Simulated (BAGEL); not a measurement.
# AlBr2 (SMILES [Br][Al][Br]): UHF/cc-pVTZ (density fitting with qzvpp-jkfit)

What is the energy change on altering one bond length of AlBr2 at UHF/cc-pVTZ (density fitting with qzvpp-jkfit)? 

The calculation is run with BAGEL 1.2.2.

5 further runs of the same task are left out: 1 for a known fault of the program, 1 that didn't finish, 3 set aside as unsound or not needed.

### Step 1. The system as given

AlBr2: 3 atoms, total charge 0, spin state doublet. SMILES: `[Br][Al][Br]`. Geometry: relaxed at PBE0-D4/def2-TZVP.

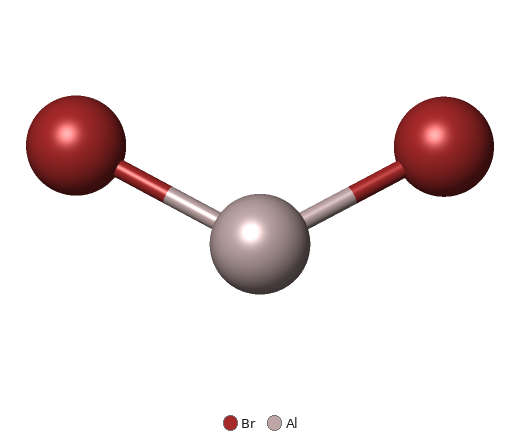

The structure, seen from a chosen angle (bromine red, aluminium light grey).

### Step 2. A single-point energy at UHF/cc-pVTZ (density fitting with qzvpp-jkfit)

hf.json reads:

```json
{ "bagel": [

{
  "title": "molecule",
  "basis": "cc-pvtz.json",
  "df_basis": "qzvpp-jkfit",
  "angstrom": true,
  "geometry": [
    { "atom": "Br", "xyz": [    0.607000,    1.799800,    0.519400 ] },
    { "atom": "Al", "xyz": [    0.569000,   -0.451900,    0.265200 ] },
    { "atom": "Br", "xyz": [   -1.186900,   -1.412700,   -0.797800 ] }
  ]
},
{
  "title": "uhf",
  "nopen": 1
},
{
  "title": "print",
  "file": "orbitals.molden",
  "orbitals": true
}

]}
```

The basis set cc-pVTZ is read from a file made from the Basis Set Exchange's data (not shown).

Started as:

```bash
BAGEL_NUM_THREADS=1 BAGEL hf.json > hf.out
```

The program printed:

```text
* using 1 threads per process

  ===============================================================
  ===============================================================

  *** Geometry ***

  { "atom" : "Br", "xyz" : [      1.147064,      3.401129,      0.981524 ] },
  { "atom" : "Al", "xyz" : [      1.075254,     -0.853967,      0.501155 ] },
  { "atom" : "Br", "xyz" : [     -2.242916,     -2.669616,     -1.507624 ] },

  Number of auxiliary basis functions:      660

  Since a DF basis is specified, we compute 2- and 3-index integrals:
    o Being stored without compression. Storage requirement is 0.076 GB

  Number of basis functions:      120
  Number of electrons      :       83

    * METHOD: MOLECULE                             0.95

  *** Open-shell HF ***

  === Nuclear Repulsion ===
   378.3520252201

      * DIIS with orbital gradients will be used.

  === UHF iteration (cc-pvtz.json) ===
      0      -5386.91258179          0.01149301           0.65
      1      -5386.96055755          0.00636545           0.66
      2      -5386.97129686          0.00323758           0.62
      3      -5386.97427038          0.00069019           0.63
      4      -5386.97516208          0.00019341           0.61
      5      -5386.97522800          0.00006869           0.61
      6      -5386.97524436          0.00001899           0.63
      7      -5386.97524645          0.00000710           0.60
      8      -5386.97524694          0.00000349           0.60
      9      -5386.97524706          0.00000114           0.63
     10      -5386.97524707          0.00000045           0.63
     11      -5386.97524707          0.00000016           0.60
     12      -5386.97524707          0.00000006           0.60
     13      -5386.97524707          0.00000003           0.61
     14      -5386.97524707          0.00000001           0.61
     15      -5386.97524707          0.00000001           0.62
    * SCF iteration converged.

    * S^2 (UHF) is 0.7549

    * Permanent dipole moment:
           (   -0.479722,     0.360447,    -0.225860) a.u.

    * METHOD: UHF                                 10.52

    * METHOD: PRINT                                0.03

  ===============================================================
```

Wall time 12 s (1 thread of Intel Xeon Platinum 8259CL at 2.50GHz (Skylake/Cascade Lake), shared host); peak memory 0.26 GiB.

### Step 3. The distorted shape at the same level

calc.json reads:

```json
{ "bagel" : [

{
  "title" : "molecule",
  "basis" : "cc-pvtz.json",
  "df_basis" : "qzvpp-jkfit",
  "angstrom" : true,
  "geometry" : [
    { "atom" : "Br", "xyz" : [       1.484944,       2.280197,       1.050896 ] },
    { "atom" : "Al", "xyz" : [       1.446944,       0.028497,       0.796696 ] },
    { "atom" : "Br", "xyz" : [      -1.186900,      -1.412700,      -0.797800 ] }
  ]
},

{
  "title" : "uhf",
  "nopen" : 1
},

{
  "title" : "print",
  "file" : "orbitals.molden",
  "orbitals" : true
}

]}
```

The basis set cc-pVTZ is read from a file made from the Basis Set Exchange's data (not shown).

Started as:

```bash
BAGEL_NUM_THREADS=1 BAGEL calc.json > calc.out
```

The program printed:

```text
* using 1 threads per process

  ===============================================================
  ===============================================================

  *** Geometry ***

  { "atom" : "Br", "xyz" : [      2.806137,      4.308948,      1.985906 ] },
  { "atom" : "Al", "xyz" : [      2.734328,      0.053852,      1.505537 ] },
  { "atom" : "Br", "xyz" : [     -2.242916,     -2.669616,     -1.507624 ] },

  Number of auxiliary basis functions:      660

  Since a DF basis is specified, we compute 2- and 3-index integrals:
    o Being stored without compression. Storage requirement is 0.076 GB

  Number of basis functions:      120
  Number of electrons      :       83

    * METHOD: MOLECULE                             1.00

  *** Open-shell HF ***

  === Nuclear Repulsion ===
   308.8579947880

      * DIIS with orbital gradients will be used.

  === UHF iteration (cc-pvtz.json) ===
      0      -5386.78745402          0.01406204           0.68
      1      -5386.85892275          0.00928224           0.79
      2      -5386.88062474          0.00526935           0.62
      3      -5386.88982493          0.00075432           0.62
      4      -5386.89331307          0.00057998           0.72
      5      -5386.89516158          0.00055824           0.69
      6      -5386.89612028          0.00055534           0.62
      7      -5386.89910829          0.00051864           0.72
      8      -5386.89824847          0.00173796           0.64
      9      -5386.90225745          0.00061817           0.67
     10      -5386.90305760          0.00014186           0.64
     11      -5386.90317079          0.00005872           0.77
     12      -5386.90318148          0.00002402           0.66
     13      -5386.90318814          0.00001945           0.73
     14      -5386.90319186          0.00001698           0.61
     15      -5386.90319536          0.00001400           0.63
     16      -5386.90319735          0.00001163           0.66
     17      -5386.90319896          0.00000867           0.62
     18      -5386.90320011          0.00000558           0.63
     19      -5386.90320068          0.00000289           0.64
     20      -5386.90320082          0.00000112           0.61
     21      -5386.90320082          0.00000082           0.64
     22      -5386.90320082          0.00000066           0.61
     23      -5386.90320083          0.00000052           0.64
     24      -5386.90320083          0.00000042           0.61
     25      -5386.90320083          0.00000035           0.60
     26      -5386.90320083          0.00000031           0.62
     27      -5386.90320083          0.00000028           0.61
     28      -5386.90320083          0.00000020           0.61
     29      -5386.90320083          0.00000012           0.61
     30      -5386.90320083          0.00000008           0.61
     31      -5386.90320083          0.00000005           0.61
     32      -5386.90320083          0.00000004           0.61
     33      -5386.90320083          0.00000003           0.61
     34      -5386.90320083          0.00000002           0.61
     35      -5386.90320083          0.00000001           0.61
     36      -5386.90320083          0.00000001           0.60
     37      -5386.90320083          0.00000001           0.61
     38      -5386.90320083          0.00000001           0.61
     39      -5386.90320083          0.00000001           0.61
    * SCF iteration converged.

    * S^2 (UHF) is 0.9229

    * Permanent dipole moment:
           (   -0.696600,     0.170037,    -0.364590) a.u.

    * METHOD: UHF                                 26.27

    * METHOD: PRINT                                0.03

  ===============================================================
```

Run time: 28 s. Hardware: 1 thread of Intel Xeon Platinum 8259CL at 2.50GHz (Skylake/Cascade Lake), shared host; peak memory 0.26 GiB.

### Step 4. Results

Level: UHF/cc-pVTZ (density fitting with qzvpp-jkfit).

| quantity | value |
| --- | --- |
| first shape: total energy | -5386.97525 Eh |
| first shape: dipole moment | 1.63 D |
| first shape: ⟨S²⟩ | 0.755 |
| distorted shape: total energy | -5386.90320 Eh |
| distorted shape: dipole moment | 2.04 D |
| distorted shape: ⟨S²⟩ | 0.923 |
| energy change with the Al2–Br3 bond stretched from 2.266 to 3.400 Å | 1.960 eV |

In words: With the Al2–Br3 bond stretched from 2.266 to 3.400 Å the energy rises by 1.96 eV (45 kcal/mol). The first shape isn't relaxed at this level, so the change isn't measured from a minimum. ⟨S²⟩ (distorted shape) is 0.92 where a pure doublet has 0.75: the reference is spin-contaminated.
